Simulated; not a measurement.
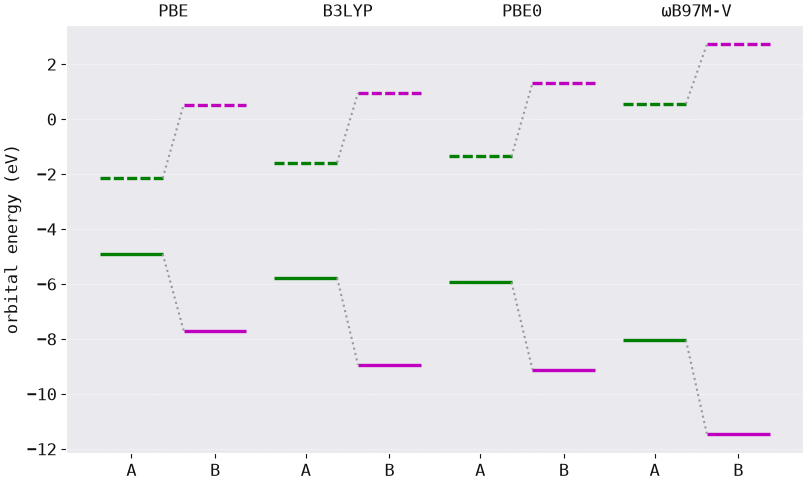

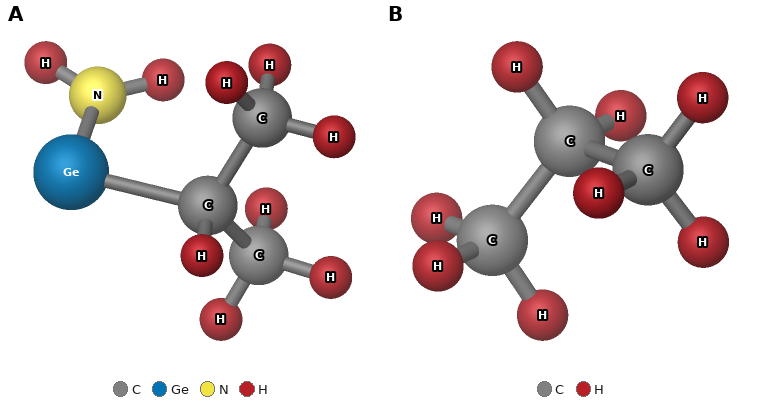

One change: A, C₃H₉GeN (SMILES C[CH](C)[Ge][NH2]), becomes B, C₃H₈ (SMILES CCC). GeNH₂ (bound through Ge) on C is replaced by H. HOMO (solid) and LUMO (dashed) computed in def2-TZVPP at PBE0-D4/def2-TZVP geometries, both minima by their frequencies, gas phase. Empty levels above zero depend strongly on the basis.

Q: What does the change do to HOMO and LUMO?

A: PBE: the HOMO falls by 2.79 eV, the LUMO rises by 2.68 eV, and the separation goes from 2.76 to 8.22 eV. B3LYP: the HOMO falls by 3.17 eV, the LUMO rises by 2.54 eV, and the separation goes from 4.19 to 9.91 eV. PBE0: the HOMO falls by 3.17 eV, the LUMO rises by 2.67 eV, and the separation goes from 4.58 to 10.42 eV. ωB97M-V: the HOMO falls by 3.41 eV, the LUMO rises by 2.16 eV, and the separation goes from 8.60 to 14.17 eV.

Q: Do the functionals agree on the effect?

A: They agree on the direction for both levels; the HOMO shift lies between −3.41 and −2.79 eV and the LUMO shift between 2.16 and 2.68 eV, while the separations themselves differ by up to 6.0 eV between functionals.

Known limits of this run: one conformer of each flexible molecule.
